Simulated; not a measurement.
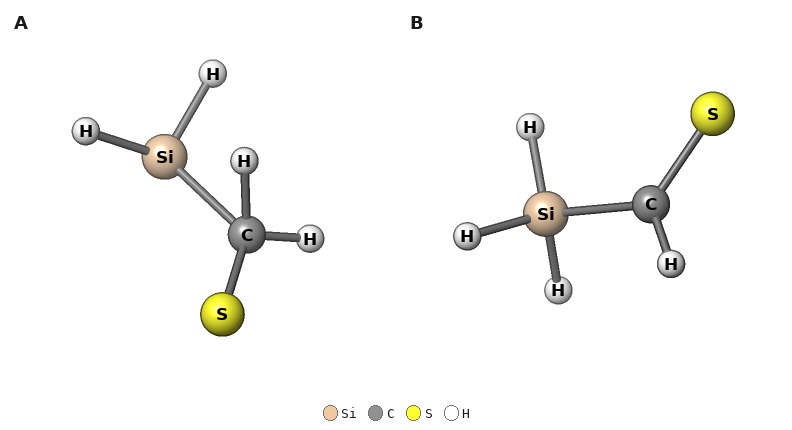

2 stationary structures of one formula. Geometries: PBE0-D4/def2-TZVP. Electronic energies: B3LYP-D4/def2-TZVPP, without zero-point energy. No frequency run is at hand to confirm each as a minimum. Each is one conformer, not always the lowest.

Question: Which is lowest in energy, and by how much?

Answer: B is lowest (Cs); A lies 164.6 kJ/mol above it (C1).

Give E(B) − E(A) in kJ/mol at these levels too: ωB97M-V/def2-TZVPP; PBE0-D4/def2-TZVP; B3LYP-D4/def2-TZVPP; RHF-CCSD(T) (frozen core)/def2-TZVPP; PBE0-D4/def2-TZVPP; r2SCAN-D4/def2-TZVPP; PBE-D4/def2-TZVPP.

```tsv
level	E(B) − E(A) (kJ/mol)
ωB97M-V/def2-TZVPP	−189.1
PBE0-D4/def2-TZVP	−157.2
B3LYP-D4/def2-TZVPP	−164.6
RHF-CCSD(T) (frozen core)/def2-TZVPP	−173.7
PBE0-D4/def2-TZVPP	−156.4
r2SCAN-D4/def2-TZVPP	−145.6
PBE-D4/def2-TZVPP	−129.6
```

Run times: 14 timed runs behind this (inputs of 7 atoms) took 1.6 to 67 s of wall time each (median 3.9 s), on 2 threads of Arm Neoverse V1. The hosts were shared with other jobs. The program was a development build.
